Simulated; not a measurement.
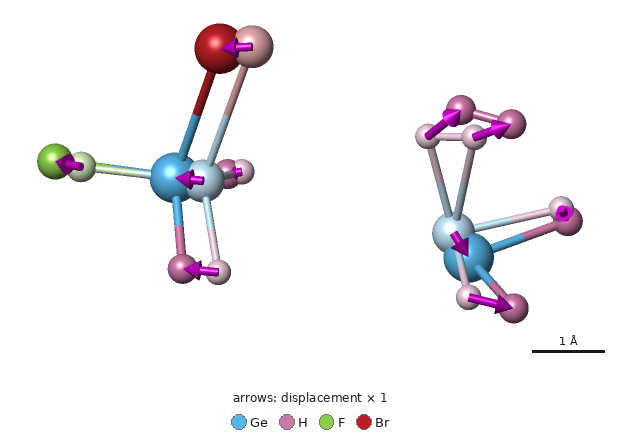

A relaxation of Ge2H6BrF. The starting structure is drawn faded, the final one solid; purple arrows show the displacements, at their true length. The two geometries are superimposed by the best rigid fit.

A ball-and-stick model, seen at a tilt.

The run was meant to prepare an end point of a later path (reaction) calculation, from a guessed geometry; whether the relaxed structure still is that end point isn't judged here.

The calculation used RHF/def2-SVP.

Input
```yaml
crystal:
  periodic: [false, false, false]
  atoms:
    - { symbol: Ge, position_ang: [-0.476999, -0.190549, -0.580856] }
    - { symbol: Ge, position_ang: [0.375023, 0.576488, 2.840172] }
    - { symbol: H, position_ang: [-1.179906, -0.150952, 3.599446] }
    - { symbol: H, position_ang: [0.994483, -0.667972, 3.566032] }
    - { symbol: H, position_ang: [0.211164, 1.487731, 4.099487] }
    - { symbol: H, position_ang: [0.613109, -1.095416, -0.040784] }
    - { symbol: H, position_ang: [-0.262695, 1.306525, -0.664934] }
    - { symbol: F, position_ang: [-0.766808, -0.720934, -2.192424] }
    - { symbol: Br, position_ang: [-2.528218, -0.646477, 0.528953] }
    - { symbol: H, position_ang: [-1.143053, -0.004543, 2.824108] }
basis:
  gaussian: { orbitals: def2-SVP }
hamiltonian:
  xc: hf
relax:
  f_tol: 0.03
  max_steps: 50
```

Command:
```bash
dft run input.yaml --threads 4 --pin off --max-ram 5120MiB --backend cpu --events-out ev --progress --plain --runs-dir out
```

**Atoms of which element are displaced furthest, and by how much?**

Hydrogen: up to 0.80 Å, against 0.50 Å for fluorine.

**What did the optimiser do to the structure, and how much energy did it gain?**

The largest move after the best rigid fit is that of H10, 0.80 Å. Largest moves by element: H 0.80 Å, F 0.50 Å, Br 0.46 Å, Ge 0.41 Å. Near-neighbour distances that change, for instance: Ge2–H10 1.626 → 2.456 Å, Ge2–H3 1.877 → 2.471 Å, Ge1–Br9 2.376 → 2.307 Å, H3–H10 0.790 → 0.752 Å. Bonds break, among them: Ge2–H10 (1.63 → 2.46 Å), Ge2–H3 (1.88 → 2.47 Å). Among the angles between lasting bonds that change: H4–Ge2–H5 97.5° → 94.4°, H6–Ge1–H7 120.5° → 117.7°, F8–Ge1–Br9 103.5° → 105.9°. The energy falls by 13.6 kcal/mol in 12 geometry steps. Largest force component: 2.2 eV/Å at the start, 0.0047 eV/Å at the end. Cost: 50 s on 4 threads of Arm Neoverse N1, with other jobs on the host, peak memory 0.42 GiB.

Limits of the set-up: the start holds two separate molecules, 2.8 Å apart at their closest, whose relative position is a soft coordinate and is computed without a dispersion correction; Hartree-Fock leaves out electron correlation.
